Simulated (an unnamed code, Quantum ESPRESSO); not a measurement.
**SrBe (Pm-3m): faulty phonon inputs**

Wanted: the program's answer to mistakes in the inputs for SrBe (Pm-3m).

Method: DFT LDA, scalar-relativistic, plane waves, PseudoDojo norm-conserving pseudopotentials, in Quantum ESPRESSO 7.5.

The structure was built from a prototype and need not be the compound's stable phase.

## (1) Starting point

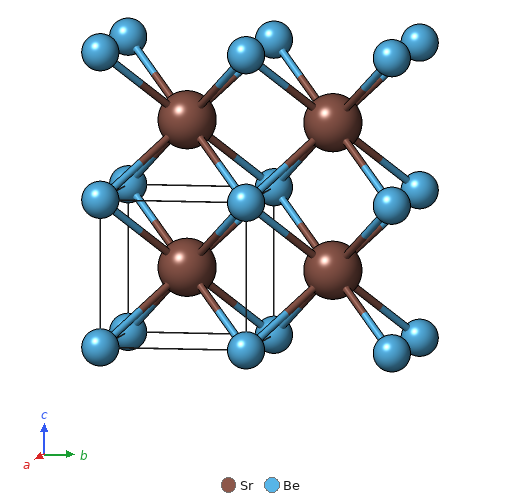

The cell as given, slightly off an axis (strontium brown, beryllium blue). 1×2×2 cells are drawn. Some periodic images of atoms are drawn too.

Structure file:

```cif
data_structure
_symmetry_space_group_name_H-M 'Pm-3m'
_symmetry_Int_Tables_number 221
_cell_length_a 3.6491
_cell_length_b 3.6491
_cell_length_c 3.6491
_cell_angle_alpha 90.000
_cell_angle_beta 90.000
_cell_angle_gamma 90.000
_cell_volume 48.59
loop_
_atom_site_label
_atom_site_type_symbol
_atom_site_symmetry_multiplicity
_atom_site_Wyckoff_symbol
_atom_site_fract_x
_atom_site_fract_y
_atom_site_fract_z
_atom_site_occupancy
Sr1 Sr 1 b 0.50000 0.50000 0.50000 1
Be1 Be 1 a 0.00000 0.00000 0.00000 1
```

## (2) Self-consistent run for the response

Perturbation theory inherits every error of the wavefunctions, so the threshold is set near the limit of the arithmetic. Occupations are smeared.

scf.in

```
&CONTROL
  calculation = 'scf'
  prefix      = 'x'
  outdir      = './tmp'
  pseudo_dir  = './pseudo'
  tprnfor     = .true.
  tstress     = .true.
/
&SYSTEM
  ibrav       = 1
  celldm(1)   = 6.89579752
  nat         = 2
  ntyp        = 2
  ecutwfc     = 88.0
  occupations = 'smearing'
  smearing    = 'mp'
  degauss     = 0.02
/
&ELECTRONS
  conv_thr         = 1.0d-12
  mixing_beta      = 0.7
  electron_maxstep = 100
/
ATOMIC_SPECIES
 Sr     87.6200  Sr.upf
 Be      9.0122  Be.upf
ATOMIC_POSITIONS crystal
 Sr     0.500000000   0.500000000   0.500000000
 Be     0.000000000   0.000000000   0.000000000
K_POINTS automatic
 10 10 10 0 0 0
```

The run is started by

```console
$ OMP_NUM_THREADS=1 mpirun -n 4 pw.x -nk 4 -in scf.in > scf.out
```

The log of the run:

```text
[banners, grids, parts of the stress and lines that vanish by symmetry left out]
Program PWSCF v.7.5
     bravais-lattice index     =            1
     lattice parameter (alat)  =       6.8958  a.u.
[...]
kinetic-energy cutoff     =      88.0000  Ry
     charge density cutoff     =     352.0000  Ry
     scf convergence threshold =      1.0E-12
[...]
Exchange-correlation= SLA  PW   NOGX NOGC
                           (   1   4   0   0   0   0   0)
[...]
48 Sym. Ops., with inversion, found
[...]
number of k points=    56  Methfessel-Paxton smearing, width (Ry)=  0.0200
[...]
End of self-consistent calculation
[...]
the Fermi energy is     6.7279 ev
!    total energy              =     -96.11971233 Ry
[...]
convergence has been achieved in  10 iterations
[...]
atom    1 type  1   force =     0.00000000    0.00000000    0.00000000
     atom    2 type  2   force =     0.00000000    0.00000000    0.00000000
     Total force =     0.000000     Total SCF correction =     0.000000
[...]
total   stress  (Ry/bohr**3)                   (kbar)     P=       -0.05
[...]
XML data file, charge density, pseudopotentials, collected wavefunctions

   JOB DONE.
```

Run time: 16 s. Hardware: 4 MPI ranks of Intel Xeon Platinum 8259CL at 2.50GHz (Skylake/Cascade Lake), shared host; 63 s of CPU time.

Numbers from this step:

| Property | Result |
| --- | --- |
| volume per atom | 24.30 Å³ |
| pressure | -0.005 GPa |
| gap on the k-mesh | 0 eV |

The cell stands at -0.005 GPa, close enough for phonons.

## (3) Linear response on the mesh

Linear response treats each wavevector in the unit cell, with no supercell; the 2×2×2 mesh fixes the range of the force constants to be had. The change of the potential is kept for the electron-phonon matrix elements.

ph.in

```
phonons
&INPUTPH
  prefix          = 'x'
  outdir          = './tmp'
  fildyn          = 'x.dyn'
  tr2_ph          = 1.0d-18
  alpha_mix(1)    = 0.4
  nmix_ph         = 8
  ldisp           = .true.
  nq1             = 2
  nq2             = 2
  nq3             = 2
  electron_phonon = 'interpolated'
  fildvscf        = 'dvscf'
  el_ph_sigma     = 0.005
  el_ph_nsigma    = 10
/
```

The run is started by

```console
$ OMP_NUM_THREADS=1 mpirun -n 4 ph.x -nk 4 -in ph.in > ph.out
```

The log of the run:

```text
[banners, grids, parts of the stress and lines that vanish by symmetry left out]
[banner, memory and clock lines left out]
Program PHONON v.7.5

     ./tmp/x.save/

     IMPORTANT: XC functional enforced from input :
     Exchange-correlation= PW
                           (   1   4   0   0   0   0   0)
     Any further DFT definition will be discarded
     Please, verify this is what you really want

     G-vector sticks info

     Reading collected, re-writing distributed wavefunctions in ./tmp/

     Dynamical matrices for ( 2, 2, 2)  uniform grid of q-points
     (   4 q-points):
       N         xq(1)         xq(2)         xq(3)
       1   0.000000000   0.000000000   0.000000000
       2   0.000000000   0.000000000  -0.500000000
       3   0.000000000  -0.500000000  -0.500000000
       4  -0.500000000  -0.500000000  -0.500000000

     Number and degeneracy of irreps per q-point
       N         xq(1)         xq(2)         xq(3)   N irreps
       1   0.000000000   0.000000000   0.000000000       2
        3   3
       2   0.000000000   0.000000000  -0.500000000       4
[...]
3   0.000000000  -0.500000000  -0.500000000       4
[...]
4  -0.500000000  -0.500000000  -0.500000000       2
        3   3

     Saving dvscf to file. Distribute only q points, not irreducible representations.

     Calculation of q =    0.0000000   0.0000000   0.0000000

     phonons

     bravais-lattice index     =            1
     lattice parameter (alat)  =       6.8958  a.u.
     unit-cell volume          =     327.9091 (a.u.)^3
     number of atoms/cell      =            2
     number of atomic types    =            2
     kinetic-energy cut-off    =      88.0000  Ry
     charge density cut-off    =     352.0000  Ry
     convergence threshold     =      1.0E-18
     beta                      =       0.4000
     number of iterations used =            8
     Exchange-correlation= PW
                           (   1   4   0   0   0   0   0)

     celldm(1)=    6.89580  celldm(2)=    0.00000  celldm(3)=    0.00000
     celldm(4)=    0.00000  celldm(5)=    0.00000  celldm(6)=    0.00000

     crystal axes: (cart. coord. in units of alat)
               a(1) = (  1.0000  0.0000  0.0000 )
               a(2) = (  0.0000  1.0000  0.0000 )
               a(3) = (  0.0000  0.0000  1.0000 )

     reciprocal axes: (cart. coord. in units 2 pi/alat)
               b(1) = (  1.0000  0.0000  0.0000 )
               b(2) = (  0.0000  1.0000  0.0000 )
               b(3) = (  0.0000  0.0000  1.0000 )

     Atoms inside the unit cell:

     Cartesian axes

     site n.  atom      mass           positions (alat units)
        1  Sr     87.6200   tau(    1) = (    0.50000    0.50000    0.50000  )
        2  Be      9.0122   tau(    2) = (    0.00000    0.00000    0.00000  )

     Computing dynamical matrix for
                    q = (   0.0000000   0.0000000   0.0000000 )

     49 Sym.Ops. (with q -> -q+G )

     G cutoff =  423.9864  (  36377 G-vectors)     FFT grid: ( 45, 45, 45)

     number of k points=    56  Methfessel-Paxton smearing, width (Ry)=  0.0200

     PseudoPot. # 1 for Sr read from file:
     ./pseudo/Sr.upf
     Pseudo is Norm-conserving + core correction, Zval = 10.0

     PseudoPot. # 2 for Be read from file:
     ./pseudo/Be.upf
     Pseudo is Norm-conserving, Zval =  4.0

     Mode symmetry, O_h (m-3m)  point group:

     Atomic displacements:
     There are    2 irreducible representations

     Representation     1      3 modes -  To be done

     Representation     2      3 modes -  To be done

     Alpha used in Ewald sum =   2.8000

     Representation #   1 modes #   1   2   3

     Self-consistent Calculation
      iter #   1   av.it.:   5.4
      thresh= 1.000E-02 alpha_mix =  0.400 |ddv_scf|^2 =  1.752E-07
      iter #   2   av.it.:  11.8
      thresh= 4.186E-05 alpha_mix =  0.400 |ddv_scf|^2 =  1.747E-08
      iter #   3   av.it.:  12.2
      thresh= 1.322E-05 alpha_mix =  0.400 |ddv_scf|^2 =  1.549E-09
      iter #   4   av.it.:  12.8
      thresh= 3.935E-06 alpha_mix =  0.400 |ddv_scf|^2 =  6.055E-11
[...]
End of self-consistent calculation

     Convergence has been achieved

     Representation #   2 modes #   4   5   6

     Self-consistent Calculation
[...]
End of self-consistent calculation

     Convergence has been achieved

     Number of q in the star =    1
     List of q in the star:
[...]
Diagonalizing the dynamical matrix

     q = (    0.000000000   0.000000000   0.000000000 )

 **************************************************************************
     freq (    1) =      -0.001243 [THz] =      -0.041472 [cm-1]
     freq (    2) =      -0.001243 [THz] =      -0.041472 [cm-1]
     freq (    3) =      -0.001243 [THz] =      -0.041472 [cm-1]
     freq (    4) =       9.075725 [THz] =     302.733615 [cm-1]
     freq (    5) =       9.075725 [THz] =     302.733615 [cm-1]
     freq (    6) =       9.075725 [THz] =     302.733615 [cm-1]
 **************************************************************************

     Mode symmetry, O_h (m-3m)  point group:

     freq (   1-   3) =         -0.0  [cm-1]   --> T_1u G_15  G_4- I
     freq (   4-   6) =        302.7  [cm-1]   --> T_1u G_15  G_4- I
     Electron-phonon interaction  ...

     [... narrower broadenings left out ...]
     Gaussian Broadening:   0.020 Ry, ngauss=   0
     DOS =  9.030519 states/spin/Ry/Unit Cell at Ef=  6.771153 eV
     lambda(    1)=  0.0000   gamma=    0.07 GHz
     lambda(    2)=  0.0000   gamma=    0.07 GHz
     lambda(    3)=  0.0000   gamma=    0.07 GHz
     lambda(    4)=  0.0052   gamma=    3.69 GHz
     lambda(    5)=  0.0052   gamma=    3.69 GHz
     lambda(    6)=  0.0052   gamma=    3.69 GHz
     [... wider broadenings left out ...]

     Number of q in the star =    1
     List of q in the star:
[...]
Calculation of q =    0.0000000   0.0000000  -0.5000000
     [... set-up and bands at k+q left out ...]

     Mode symmetry, D_4h(4/mmm) point group:

     Atomic displacements:
     There are    4 irreducible representations

     Representation     1      1 modes -  To be done

     Representation     2      2 modes -  To be done

[...]
Message from routine init_vloc:
     Interpolation table for Vloc re-allocated

     Alpha used in Ewald sum =   2.8000

     Representation #   1 mode #   1

     Self-consistent Calculation

[...]
[... iterations left out ...]
[...]
End of self-consistent calculation

     Convergence has been achieved

     Representation #   2 modes #   2   3

     Self-consistent Calculation

[...]
[... iterations left out ...]
[...]
End of self-consistent calculation

     Convergence has been achieved

     Representation #   3 mode #   4

[...]
[... iterations left out ...]
[...]
Convergence has been achieved

     Representation #   4 modes #   5   6

[...]
[... iterations left out ...]
[...]
Convergence has been achieved

     Number of q in the star =    3
     List of q in the star:
[...]
Diagonalizing the dynamical matrix

     q = (    0.000000000   0.000000000  -0.500000000 )

 **************************************************************************
     freq (    1) =       2.781830 [THz] =      92.791876 [cm-1]
     freq (    2) =       2.781830 [THz] =      92.791876 [cm-1]
     freq (    3) =       3.763897 [THz] =     125.550094 [cm-1]
     freq (    4) =       4.739917 [THz] =     158.106605 [cm-1]
     freq (    5) =       9.066637 [THz] =     302.430461 [cm-1]
     freq (    6) =       9.066637 [THz] =     302.430461 [cm-1]
 **************************************************************************

     Mode symmetry, D_4h(4/mmm) point group:

     freq (   1-   2) =         92.8  [cm-1]   --> E_g  X_5  M_5
     freq (   3-   3) =        125.6  [cm-1]   --> A_1g X_1  M_1
     freq (   4-   4) =        158.1  [cm-1]   --> A_2u X_4' M_4'
     freq (   5-   6) =        302.4  [cm-1]   --> E_u  X_5' M_5'
     Electron-phonon interaction  ...

     [... narrower broadenings left out ...]
     Gaussian Broadening:   0.020 Ry, ngauss=   0
     DOS =  9.030519 states/spin/Ry/Unit Cell at Ef=  6.771153 eV
     lambda(    1)=  0.0394   gamma=    2.63 GHz
     lambda(    2)=  0.0394   gamma=    2.63 GHz
     lambda(    3)=  0.0959   gamma=   11.72 GHz
     lambda(    4)=  0.4613   gamma=   89.36 GHz
     lambda(    5)=  0.0116   gamma=    8.20 GHz
     lambda(    6)=  0.0116   gamma=    8.19 GHz
     [... wider broadenings left out ...]

     Number of q in the star =    3
     List of q in the star:
[...]
Calculation of q =    0.0000000  -0.5000000  -0.5000000
     [... set-up and bands at k+q left out ...]

     Mode symmetry, D_4h(4/mmm) point group:

     Atomic displacements:
     There are    4 irreducible representations

[...]
Alpha used in Ewald sum =   2.8000

     Representation #   1 mode #   1

[...]
Convergence has been achieved

     Representation #   2 mode #   2

[...]
Convergence has been achieved

     Representation #   3 modes #   3   4

[...]
Convergence has been achieved

     Representation #   4 modes #   5   6

[...]
Convergence has been achieved

     Number of q in the star =    3
     List of q in the star:
[...]
Diagonalizing the dynamical matrix

     q = (    0.000000000  -0.500000000  -0.500000000 )

 **************************************************************************
     freq (    1) =      -0.452107 [THz] =     -15.080675 [cm-1]
     freq (    2) =      -0.452107 [THz] =     -15.080675 [cm-1]
     freq (    3) =       2.502761 [THz] =      83.483105 [cm-1]
     freq (    4) =       5.269523 [THz] =     175.772358 [cm-1]
     freq (    5) =       5.269523 [THz] =     175.772358 [cm-1]
     freq (    6) =       9.414995 [THz] =     314.050427 [cm-1]
 **************************************************************************

     Mode symmetry, D_4h(4/mmm) point group:

     freq (   1-   2) =        -15.1  [cm-1]   --> E_u  X_5' M_5'
     freq (   3-   3) =         83.5  [cm-1]   --> B_1u X_2' M_2'
     freq (   4-   5) =        175.8  [cm-1]   --> E_u  X_5' M_5'
     freq (   6-   6) =        314.1  [cm-1]   --> A_2u X_4' M_4'
     Electron-phonon interaction  ...

     [... narrower broadenings left out ...]
     Gaussian Broadening:   0.020 Ry, ngauss=   0
     DOS =  9.030519 states/spin/Ry/Unit Cell at Ef=  6.771153 eV
     lambda(    1)=  0.0000   gamma=   22.02 GHz
     lambda(    2)=  0.0000   gamma=   22.14 GHz
     lambda(    3)=  0.0069   gamma=    0.37 GHz
     lambda(    4)=  0.2643   gamma=   63.28 GHz
     lambda(    5)=  0.2648   gamma=   63.41 GHz
     lambda(    6)=  0.0145   gamma=   11.10 GHz
     [... wider broadenings left out ...]

     Number of q in the star =    3
     List of q in the star:
[...]
Calculation of q =   -0.5000000  -0.5000000  -0.5000000
     [... set-up and bands at k+q left out ...]

     Mode symmetry, O_h (m-3m)  point group:

     Atomic displacements:
     There are    2 irreducible representations

     Representation     1      3 modes -  To be done

     Representation     2      3 modes -  To be done

     Alpha used in Ewald sum =   2.8000

     Representation #   1 modes #   1   2   3

     Self-consistent Calculation

[...]
[... iterations left out ...]
[...]
End of self-consistent calculation

     Convergence has been achieved

     Representation #   2 modes #   4   5   6

     Self-consistent Calculation

      iter #   1   av.it.:   5.3
      thresh= 1.000E-02 alpha_mix =  0.400 |ddv_scf|^2 =  4.066E-07

      [... iterations left out ...]
      iter #   9   av.it.:  13.5
      thresh= 2.148E-10 alpha_mix =  0.400 |ddv_scf|^2 =  7.164E-21

     End of self-consistent calculation

     Convergence has been achieved

     Number of q in the star =    1
     List of q in the star:
          1  -0.500000000  -0.500000000  -0.500000000

     Diagonalizing the dynamical matrix

     q = (   -0.500000000  -0.500000000  -0.500000000 )

 **************************************************************************
     freq (    1) =       3.826289 [THz] =     127.631260 [cm-1]
     freq (    2) =       3.826289 [THz] =     127.631260 [cm-1]
     freq (    3) =       3.826289 [THz] =     127.631260 [cm-1]
     freq (    4) =       4.116511 [THz] =     137.312022 [cm-1]
     freq (    5) =       4.116511 [THz] =     137.312022 [cm-1]
     freq (    6) =       4.116511 [THz] =     137.312022 [cm-1]
 **************************************************************************

     Mode symmetry, O_h (m-3m)  point group:

     freq (   1-   3) =        127.6  [cm-1]   --> T_1u G_15  G_4-
     freq (   4-   6) =        137.3  [cm-1]   --> T_2g G_25' G_5+
     Electron-phonon interaction  ...

     [... narrower broadenings left out ...]
     Gaussian Broadening:   0.020 Ry, ngauss=   0
     DOS =  9.030519 states/spin/Ry/Unit Cell at Ef=  6.771153 eV
     lambda(    1)=  0.6952   gamma=   87.77 GHz
     lambda(    2)=  0.6905   gamma=   87.18 GHz
     lambda(    3)=  0.6979   gamma=   88.12 GHz
     lambda(    4)=  0.0195   gamma=    2.86 GHz
     lambda(    5)=  0.0194   gamma=    2.83 GHz
     lambda(    6)=  0.0193   gamma=    2.82 GHz
     [... wider broadenings left out ...]

     Number of q in the star =    1
     List of q in the star:
          1  -0.500000000  -0.500000000  -0.500000000


[key lines of the parts left out:]
the Fermi energy is     6.7278 ev
```

Wall time 23 min (4 MPI ranks).

Numbers from this step:

```
largest acoustic frequency at the zone centre before the sum rule  : -0.04 cm⁻¹
highest optical zone-centre mode (no LO-TO term)                   : 302.7 cm⁻¹
lowest optical zone-centre mode                                    : 302.7 cm⁻¹
lowest mode on the q mesh (acoustic ones at the zone centre apart) : -15.08 cm⁻¹
```

Frequencies (cm⁻¹) at each irreducible wavevector; negative means imaginary. Frequencies by wavevector:

```
 q (fractions)  star  mode 1  mode 2  mode 3  mode 4  mode 5  mode 6
         0 0 0     1   -0.04   -0.04   -0.04   302.7   302.7   302.7
      0 0 -0.5     3   92.79   92.79   125.5   158.1   302.4   302.4
   0 -0.5 -0.5     3  -15.08  -15.08   83.48   175.8   175.8   314.1
-0.5 -0.5 -0.5     1   127.6   127.6   127.6   137.3   137.3   137.3
```

Couplings of single modes at a Gaussian broadening of 0.02 Ry, as ph.x prints them; it sets λ to zero for modes under 20 cm⁻¹. Mode couplings:

```
 q (fractions)  mode  frequency (cm⁻¹)       λ  linewidth γ (GHz)
      0 0 -0.5     1             92.79  0.0394               2.63
      0 0 -0.5     2             92.79  0.0394               2.63
      0 0 -0.5     3             125.5  0.0959              11.72
      0 0 -0.5     4             158.1  0.4613              89.36
      0 0 -0.5     5             302.4  0.0116                8.2
      0 0 -0.5     6             302.4  0.0116               8.19
   0 -0.5 -0.5     3             83.48  0.0069               0.37
   0 -0.5 -0.5     4             175.8  0.2643              63.28
   0 -0.5 -0.5     5             175.8  0.2648              63.41
   0 -0.5 -0.5     6             314.1  0.0145               11.1
-0.5 -0.5 -0.5     1             127.6  0.6952              87.77
-0.5 -0.5 -0.5     2             127.6  0.6905              87.18
-0.5 -0.5 -0.5     3             127.6  0.6979              88.12
-0.5 -0.5 -0.5     4             137.3  0.0195               2.86
-0.5 -0.5 -0.5     5             137.3  0.0194               2.83
-0.5 -0.5 -0.5     6             137.3  0.0193               2.82
```

Optical modes; normalised displacements of the dynamical-matrix file. Modes at Γ, with each element's share of the kinetic energy:

```
mode  frequency (cm⁻¹)  symmetry  Sr %  Be %
   1             302.7       T1u     9    91
   2             302.7       T1u     9    91
   3             302.7       T1u     9    91
```

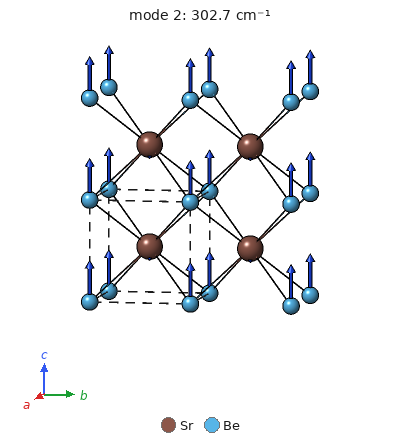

Displacement patterns of mode 2 at Γ; arrows are exaggerated. 1×2×2 cells are drawn. Some periodic images of atoms are drawn too.

The acoustic modes at Γ come out as far as 0.0 cm⁻¹ from zero, where they should vanish, a small numerical error.

(Continued in part 2 of 2.)

[Host names and launcher messages were left out of these logs when they were recorded.]

[Logs are printed without paths, hosts, clocks, repeated set-up lines and the standing remarks that a program may print on its own settings, such as how far it seeks lower states.]

[Hosts, paths, dates, database ids (printed as entryN), source tags and the programs' standing remarks are cut or masked in the printed files.]
